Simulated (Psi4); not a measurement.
## Run report: CH7SbSi, single-point calculation

System: CH7SbSi.
Method: MP2/def2-QZVPP, RHF, core potentials def2 (Psi4 1.11).

The geometry was optimised with PBE0/def2-TZVP.

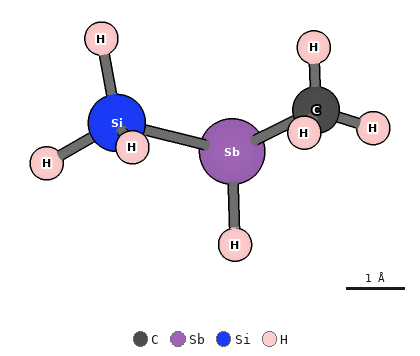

Figure 1. The input geometry (ball-and-stick view, seen at a tilt). Sticks mark near contacts. Bond lengths as drawn: C–H 1.09 Å, C–Sb 2.17 Å, H–Sb 1.71 Å, H–Si 1.49 Å and Sb–Si 2.57 Å.

## Input (ch7sbsi.dat)
```
memory 4.4 GB

molecule {
  0 1
  C     -1.005893     1.257109    -0.804656
  Sb    -0.699466    -0.877663    -1.035099
  Si     0.779318    -1.056284     1.060353
  H     -0.068564     1.766995    -0.591246
  H     -1.707608     1.419461     0.013318
  H     -1.437894     1.648403    -1.725167
  H      0.689926    -0.703890    -2.020127
  H      1.517456    -2.347658     1.066262
  H     -0.082452    -1.003048     2.272930
  H      1.758940     0.062235     1.134049
  units angstrom
  symmetry c1
}

set basis def2-QZVPP
set scf_type df
set num_frozen_docc 10

e = energy("mp2")
print_variables()
```

Run on 2 threads of Intel Xeon (Granite Rapids), 32 GiB of memory available, shared host.

Command:
```bash
psi4 -i ch7sbsi.dat -o ch7sbsi.out -n 2
```

## Output
```
Psi4 1.11 release

   => Loading Basis Set <=

    Name: DEF2-QZVPP
    Role: ORBITAL
    Keyword: BASIS

    !!!  WARNING: ECP capability is in beta. Please check occupations closely.  !!!

         ---------------------------------------------------------
                                   SCF
                              RHF Reference
                        2 Threads,   4196 MiB Core
         ---------------------------------------------------------

  ==> Geometry <==

    Molecular point group: c1
    Full point group: C1

    Geometry (in Angstrom), charge = 0, multiplicity = 1:

       Center              X                  Y                   Z               Mass
    ------------   -----------------  -----------------  -----------------  -----------------
         C           -0.564289836781     1.970061138379    -0.179495343619    12.000000000000
         SB          -0.257862836781    -0.164710861621    -0.409938343619   120.903812000000
         SI           1.220921163219    -0.343331861621     1.685513656381    27.976926534650
         H            0.373039163219     2.479947138379     0.033914656381     1.007825032230
         H           -1.266004836781     2.132413138379     0.638478656381     1.007825032230
         H           -0.996290836781     2.361355138379    -1.100006343619     1.007825032230
         H            1.131529163219     0.009062138379    -1.394966343619     1.007825032230
         H            1.959059163219    -1.634705861621     1.691422656381     1.007825032230
         H            0.359151163219    -0.290095861621     2.898090656381     1.007825032230
         H            2.200543163219     0.775187138379     1.759209656381     1.007825032230

  Running in c1 symmetry.

  Rotational constants: A =      0.22338  B =      0.08890  C =      0.06737 [cm^-1]
  Rotational constants: A =   6696.90556  B =   2665.01126  C =   2019.57417 [MHz]
  Nuclear repulsion =  183.003685416637950

  Charge       = 0
  Multiplicity = 1
  Electrons    = 50
  Nalpha       = 25
  Nbeta        = 25

  ==> Algorithm <==

  SCF Algorithm Type is DF.
  DIIS enabled.
  MOM disabled.
  Fractional occupation disabled.
  Guess Type is SAD.
  Energy threshold   = 1.00e-08
  Density threshold  = 1.00e-08
  Integral threshold = 1.00e-12

  ==> Primary Basis <==

  Basis Set: DEF2-QZVPP
    Blend: DEF2-QZVPP
    Number of shells: 131
    Number of basis functions: 419
    Number of Cartesian functions: 507
    Spherical Harmonics?: true
    Max angular momentum: 4

  Core potential: DEF2-QZVPP
    Number of shells: 4
    Number of ECP primitives: 18
    Number of ECP core electrons: 28
    Max angular momentum: 3

   => Loading Basis Set <=

    Name: (DEF2-QZVPP AUX)
    Role: JKFIT
    Keyword: DF_BASIS_SCF

  ==> Integral Setup <==

  DFHelper Memory: AOs need 0.690 GiB; user supplied 3.073 GiB.
  SCF_SUBTYPE=INCORE selected. In-core MEM_DF algorithm will be used.
  Using in-core AOs.

  ==> MemDFJK: Density-Fitted J/K Matrices <==

    J tasked:                   Yes
    K tasked:                   Yes
    wK tasked:                   No
    Memory [MiB]:              3147
    Algorithm:                 Core
    Schwarz Cutoff:           1E-12
    Mask sparsity (%):      10.2756
    Fitting Condition:        1E-10

   => Auxiliary Basis Set <=

  Basis Set: (DEF2-QZVPP AUX)
    Blend: DEF2-UNIVERSAL-JKFIT
    Number of shells: 151
    Number of basis functions: 547
    Number of Cartesian functions: 693
    Spherical Harmonics?: true
    Max angular momentum: 5

  Minimum eigenvalue in the overlap matrix is 1.0498345529E-04.
  Reciprocal condition number of the overlap matrix is 1.1409182364E-05.
    Using symmetric orthogonalization.

  ==> Pre-Iterations <==

  SCF Guess: Superposition of Atomic Densities via on-the-fly atomic UHF (no occupation information).

   -------------------------
    Irrep   Nso     Nmo
   -------------------------
     A        419     419
   -------------------------
    Total     419     419
   -------------------------

  ==> Iterations <==

                           Total Energy        Delta E     RMS |[F,P]|

   @DF-RHF iter SAD:  -567.94732666435129   -5.67947e+02   0.00000e+00
   @DF-RHF iter   1:  -569.83841079943829   -1.89108e+00   1.86294e-03 DIIS/ADIIS
   @DF-RHF iter   2:  -570.09419981284577   -2.55789e-01   1.04924e-03 DIIS/ADIIS
   @DF-RHF iter   3:  -570.16164389279993   -6.74441e-02   1.39833e-04 DIIS/ADIIS
   @DF-RHF iter   4:  -570.16451854819786   -2.87466e-03   6.25836e-05 DIIS
   @DF-RHF iter   5:  -570.16508473182432   -5.66184e-04   1.70523e-05 DIIS
   @DF-RHF iter   6:  -570.16514351304829   -5.87812e-05   3.97652e-06 DIIS
   @DF-RHF iter   7:  -570.16514812496803   -4.61192e-06   1.09897e-06 DIIS
   @DF-RHF iter   8:  -570.16514848539248   -3.60424e-07   4.77369e-07 DIIS
   @DF-RHF iter   9:  -570.16514852933255   -4.39401e-08   1.23629e-07 DIIS
   @DF-RHF iter  10:  -570.16514853435172   -5.01916e-09   3.93275e-08 DIIS
   @DF-RHF iter  11:  -570.16514853479180   -4.40082e-10   1.56578e-08 DIIS
   @DF-RHF iter  12:  -570.16514853485762   -6.58247e-11   4.76434e-09 DIIS
  Energy and wave function converged.

  ==> Post-Iterations <==

    Orbital Energies [Eh]
    ---------------------

    Doubly Occupied:

       1A    -68.778000     2A    -11.229063     3A     -6.506248
       4A     -6.125272     5A     -4.576506     6A     -4.575864
       7A     -4.571846     8A     -4.231592     9A     -4.231306
      10A     -4.231223    11A     -1.608498    12A     -1.607309
      13A     -1.603068    14A     -1.602017    15A     -1.599371
      16A     -0.945899    17A     -0.746236    18A     -0.664743
      19A     -0.569968    20A     -0.567817    21A     -0.487829
      22A     -0.486308    23A     -0.432968    24A     -0.388088
      25A     -0.328839

    Virtual:

      26A      0.068871    27A      0.079668    28A      0.094066
      29A      0.118142    30A      0.125890    31A      0.134557
      32A      0.138898    33A      0.150430    34A      0.164435
      35A      0.169789    36A      0.180957    37A      0.190999
      38A      0.198452    39A      0.219651    40A      0.223657
      41A      0.226765    42A      0.250692    43A      0.259326
      44A      0.268978    45A      0.286482    46A      0.303209
      47A      0.312300    48A      0.329570    49A      0.336745
      50A      0.355030    51A      0.374642    52A      0.382159
      53A      0.395961    54A      0.427924    55A      0.436764
      56A      0.449944    57A      0.458120    58A      0.470557
      59A      0.478249    60A      0.505093    61A      0.527219
      62A      0.535294    63A      0.596406    64A      0.614240
      65A      0.620569    66A      0.640785    67A      0.646238
      68A      0.669950    69A      0.678943    70A      0.695177
      71A      0.710134    72A      0.729784    73A      0.734314
      74A      0.757477    75A      0.762398    76A      0.772426
      77A      0.788585    78A      0.803187    79A      0.815406
      80A      0.828485    81A      0.833019    82A      0.839572
      83A      0.845949    84A      0.855476    85A      0.860284
      86A      0.872874    87A      0.888872    88A      0.899859
      89A      0.912636    90A      0.924383    91A      0.937265
      92A      0.940174    93A      0.948935    94A      0.968731
      95A      0.975973    96A      0.989811    97A      1.013452
      98A      1.023598    99A      1.048055   100A      1.067925
     101A      1.087627   102A      1.118869   103A      1.125797
     104A      1.139066   105A      1.154946   106A      1.157011
     107A      1.172504   108A      1.177849   109A      1.194486
     110A      1.201934   111A      1.209037   112A      1.223432
     113A      1.238625   114A      1.266360   115A      1.308277
     116A      1.324972   117A      1.338197   118A      1.365566
     119A      1.389714   120A      1.399600   121A      1.407972
     122A      1.468381   123A      1.477242   124A      1.492107
     125A      1.525179   126A      1.534546   127A      1.549649
     128A      1.566596   129A      1.573998   130A      1.584130
     131A      1.607261   132A      1.622725   133A      1.640839
     134A      1.646326   135A      1.671602   136A      1.682666
     137A      1.696396   138A      1.761911   139A      1.891531
     140A      1.917922   141A      1.928108   142A      1.950469
     143A      1.971299   144A      1.979070   145A      1.993308
     146A      2.015412   147A      2.024186   148A      2.049232
     149A      2.082951   150A      2.096613   151A      2.108881
     152A      2.118167   153A      2.147047   154A      2.148839
     155A      2.158255   156A      2.199566   157A      2.219916
     158A      2.229898   159A      2.242061   160A      2.264120
     161A      2.273574   162A      2.289380   163A      2.302884
     164A      2.308718   165A      2.331457   166A      2.340775
     167A      2.355050   168A      2.360286   169A      2.379684
     170A      2.391448   171A      2.400411   172A      2.419991
     173A      2.433721   174A      2.458535   175A      2.474725
     176A      2.479360   177A      2.498967   178A      2.506862
     179A      2.514504   180A      2.523196   181A      2.546409
     182A      2.563933   183A      2.583739   184A      2.593580
     185A      2.600738   186A      2.617546   187A      2.628533
     188A      2.639955   189A      2.669596   190A      2.689713
     191A      2.701991   192A      2.707772   193A      2.757273
     194A      2.769999   195A      2.794997   196A      2.799006
     197A      2.826080   198A      2.843096   199A      2.854529
     200A      2.861883   201A      2.895512   202A      2.902869
     203A      2.909198   204A      2.921649   205A      2.953544
     206A      2.977492   207A      2.981628   208A      3.009524
     209A      3.030070   210A      3.037738   211A      3.058262
     212A      3.068923   213A      3.077547   214A      3.090283
     215A      3.111190   216A      3.113306   217A      3.129423
     218A      3.153760   219A      3.172628   220A      3.179115
     221A      3.202760   222A      3.236840   223A      3.275791
     224A      3.303667   225A      3.350571   226A      3.387666
     227A      3.401520   228A      3.422198   229A      3.475299
     230A      3.489795   231A      3.504867   232A      3.537089
     233A      3.553452   234A      3.565498   235A      3.585442
     236A      3.604764   237A      3.637687   238A      3.652305
     239A      3.677769   240A      3.693750   241A      3.695244
     242A      3.718198   243A      3.748167   244A      3.772161
     245A      3.825104   246A      3.853194   247A      3.877395
     248A      3.901730   249A      3.927689   250A      4.067229
     251A      4.076156   252A      4.104277   253A      4.130077
     254A      4.165311   255A      4.170323   256A      4.188820
     257A      4.380780   258A      4.472825   259A      4.533693
     260A      5.244792   261A      5.528823   262A      5.538659
     263A      5.739253   264A      5.790742   265A      5.796790
     266A      5.812208   267A      5.828840   268A      5.960632
     269A      5.965379   270A      5.989740   271A      6.061114
     272A      6.072642   273A      6.090520   274A      6.105727
     275A      6.107106   276A      6.130711   277A      6.137949
     278A      6.144483   279A      6.146782   280A      6.166322
     281A      6.171722   282A      6.182518   283A      6.192187
     284A      6.202204   285A      6.246698   286A      6.256501
     287A      6.271771   288A      6.285055   289A      6.314189
     290A      6.342601   291A      6.384824   292A      6.437025
     293A      6.464419   294A      6.475867   295A      6.480515
     296A      6.490276   297A      6.518167   298A      6.537261
     299A      6.539112   300A      6.559129   301A      6.581860
     302A      6.621569   303A      6.632524   304A      6.671353
     305A      6.711238   306A      6.715799   307A      6.756527
     308A      6.765483   309A      6.781225   310A      6.863346
     311A      6.873144   312A      6.882366   313A      6.899366
     314A      6.923627   315A      7.018083   316A      7.087810
     317A      7.126663   318A      7.134936   319A      7.140809
     320A      7.148734   321A      7.170686   322A      7.379312
     323A      7.393324   324A      7.410710   325A      7.436457
     326A      7.466585   327A      7.696155   328A      7.704548
     329A      7.754026   330A      7.782410   331A      7.798650
     332A      7.974612   333A      7.984265   334A      7.998639
     335A      8.038376   336A      8.060409   337A      8.074137
     338A      8.087440   339A      8.098067   340A      8.114638
     341A      8.170570   342A      8.229512   343A      8.241050
     344A      8.251035   345A      8.330127   346A      8.338406
     347A      8.355235   348A      8.360277   349A      8.387727
     350A      8.448718   351A      8.455440   352A      8.464815
     353A      8.474950   354A      8.517310   355A      8.525832
     356A      8.532704   357A      8.586670   358A      8.632033
     359A      8.664809   360A      8.676067   361A      8.692728
     362A      8.697219   363A      8.724196   364A      8.756264
     365A      8.779728   366A      8.805688   367A      8.824098
     368A      8.862384   369A      8.939183   370A      8.955482
     371A      8.989852   372A      9.021669   373A      9.060395
     374A      9.117940   375A      9.122038   376A      9.165746
     377A      9.176427   378A      9.234997   379A      9.286301
     380A      9.286715   381A      9.309470   382A      9.317731
     383A      9.363779   384A      9.388719   385A      9.727783
     386A      9.739586   387A      9.748918   388A     10.146485
     389A     10.155465   390A     10.207265   391A     10.211082
     392A     10.269742   393A     10.484013   394A     10.659305
     395A     10.669416   396A     10.938049   397A     10.951220
     398A     11.005218   399A     11.046922   400A     11.061280
     401A     11.108918   402A     11.241358   403A     11.283057
     404A     12.166771   405A     12.307786   406A     12.734824
     407A     13.208823   408A     13.223522   409A     13.408297
     410A     15.423682   411A     17.502984   412A     29.737432
     413A     41.158326   414A     41.176184   415A     41.185771
     416A     59.562124   417A     76.874360   418A    150.307907
     419A    320.130156

    Final Occupation by Irrep:
              A
    DOCC [    25 ]
    NA   [    25 ]
    NB   [    25 ]

  @DF-RHF Final Energy:  -570.16514853485762

   => Energetics <=

    Nuclear Repulsion Energy =            183.0036854166379499
    One-Electron Energy =               -1240.9459064466818745
    Two-Electron Energy =                 487.7770724951864167
    Total Energy =                       -570.1651485348576216

Computation Completed

Properties will be evaluated at   0.000000,   0.000000,   0.000000 [a0]

Properties computed using the SCF density matrix

 Multipole Moments:

 ------------------------------------------------------------------------------------
     Multipole            Electronic (a.u.)      Nuclear  (a.u.)        Total (a.u.)
 ------------------------------------------------------------------------------------

 L = 1.  Multiply by 2.5417464519 to convert [e a0] to [Debye]
 Dipole X            :        -21.9027293           21.8024093           -0.1003200
 Dipole Y            :        -16.8387366           17.1181482            0.2794116
 Dipole Z            :        -33.2760463           33.2927807            0.0167344
 Magnitude           :                                                    0.2973466

 ------------------------------------------------------------------------------------

	total time  =          6 seconds =       0.10 minutes

  //>>>>>>>>>>>>>>>>>>>>>>>>>>>>>>>>>>>//
  //               DFMP2               //
  //<<<<<<<<<<<<<<<<<<<<<<<<<<<<<<<<<<<//

   => Loading Basis Set <=

    Name: (DEF2-QZVPP AUX)
    Role: RIFIT
    Keyword: DF_BASIS_MP2

	 --------------------------------------------------------
	                          DF-MP2
	      2nd-Order Density-Fitted Moller-Plesset Theory
	              RMP2 Wavefunction,   2 Threads

	 --------------------------------------------------------

   => Auxiliary Basis Set <=

  Basis Set: (DEF2-QZVPP AUX)
    Blend: DEF2-QZVPP-RI
    Number of shells: 236
    Number of basis functions: 976
    Number of Cartesian functions: 1335
    Spherical Harmonics?: true
    Max angular momentum: 6

	 --------------------------------------------------------
	                 NBF =   419, NAUX =   976
	 --------------------------------------------------------
	   CLASS    FOCC     OCC    AOCC    AVIR     VIR    FVIR
	   PAIRS      10      25      15     394     394       0
	 --------------------------------------------------------

	-----------------------------------------------------------
	 ==================> DF-MP2 Energies <====================
	-----------------------------------------------------------
	 Reference Energy          =    -570.1651485348576216 [Eh]
	 Singles Energy            =      -0.0000000000000000 [Eh]
	 Same-Spin Energy          =      -0.2686161089952239 [Eh]
	 Opposite-Spin Energy      =      -0.6620820884650329 [Eh]
	 Correlation Energy        =      -0.9306981974602568 [Eh]
	 Total Energy              =    -571.0958467323179093 [Eh]
	-----------------------------------------------------------
	 ================> DF-SCS-MP2 Energies <==================
	-----------------------------------------------------------
	 SCS Same-Spin Scale       =       0.3333333333333333 [-]
	 SCS Opposite-Spin Scale   =       1.2000000000000000 [-]
	 SCS Same-Spin Energy      =      -0.0895387029984080 [Eh]
	 SCS Opposite-Spin Energy  =      -0.7944985061580395 [Eh]
	 SCS Correlation Energy    =      -0.8840372091564475 [Eh]
	 SCS Total Energy          =    -571.0491857440140393 [Eh]
	-----------------------------------------------------------

	total time  =          3 seconds =       0.05 minutes

  Variable Map:
  ----------------------------------------------------------------------------
  "CURRENT CORRELATION ENERGY"           =>      -0.930698197460
  "CURRENT ENERGY"                       =>    -571.095846732318
  "CURRENT REFERENCE ENERGY"             =>    -570.165148534858
  "CUSTOM SCS-MP2 CORRELATION ENERGY"    =>      -0.884037209156
  "CUSTOM SCS-MP2 TOTAL ENERGY"          =>    -571.049185744014
  "DD SOLVATION ENERGY"                  =>       0.000000000000
  "HF KINETIC ENERGY"                    =>     423.169802716596
  "HF POTENTIAL ENERGY"                  =>    -993.334951251454
  "HF TOTAL ENERGY"                      =>    -570.165148534858
  "HF VIRIAL RATIO"                      =>       2.347367285838
  "MP2 CORRELATION ENERGY"               =>      -0.930698197460
  "MP2 DOUBLES ENERGY"                   =>      -0.930698197460
  "MP2 OPPOSITE-SPIN CORRELATION ENERGY" =>      -0.662082088465
  "MP2 SAME-SPIN CORRELATION ENERGY"     =>      -0.268616108995
  "MP2 SINGLES ENERGY"                   =>      -0.000000000000
  "MP2 TOTAL ENERGY"                     =>    -571.095846732318
  "NUCLEAR REPULSION ENERGY"             =>     183.003685416638
  "ONE-ELECTRON ENERGY"                  =>   -1240.945906446682
  "PCM POLARIZATION ENERGY"              =>       0.000000000000
  "PE ENERGY"                            =>       0.000000000000
  "SCF ITERATION ENERGY"                 =>    -570.165148534858
  "SCF ITERATIONS"                       =>      12.000000000000
  "SCF TOTAL ENERGY"                     =>    -570.165148534858
  "SCS-MP2 CORRELATION ENERGY"           =>      -0.884037209156
  "SCS-MP2 TOTAL ENERGY"                 =>    -571.049185744014
  "TWO-ELECTRON ENERGY"                  =>     487.777072495186

  Array Variable Map:
  ----------------------------------------------------------------------------
  "CURRENT DIPOLE"                       =>      -0.100319956619 ... 0.016734365872 1 by 3
  "SCF DIPOLE"                           =>      -0.100319956619 ... 0.016734365872 1 by 3
  "SCF TOTAL ENERGIES"                   =>    -567.947326664351 ... -570.165148534858 1 by 13

    Psi4 run time: 0:00:09.02
```

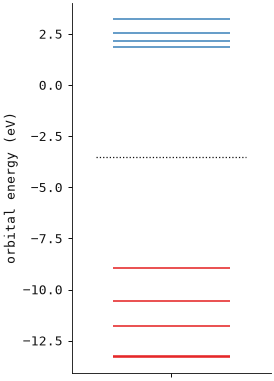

Figure 2. Orbital energies near the frontier (SCF reference); the dotted line parts filled from empty levels, and levels within 0.02 eV of each other stand side by side. Highest filled −8.95 eV, lowest empty 1.87 eV, 10.82 eV apart.

## Summary

```csv
quantity,value
outcome,converged
total energy,−571.095847 hartree
SCF energy,−570.165149 hartree
MP2 energy,−571.095847 hartree
correlation energy,−0.930698 hartree
basis functions,419
HOMO of the SCF reference,−8.95 eV
LUMO of the SCF reference,1.87 eV
wall time,9.9 s (CPU time 22 s)
peak memory,1.7 GiB
```
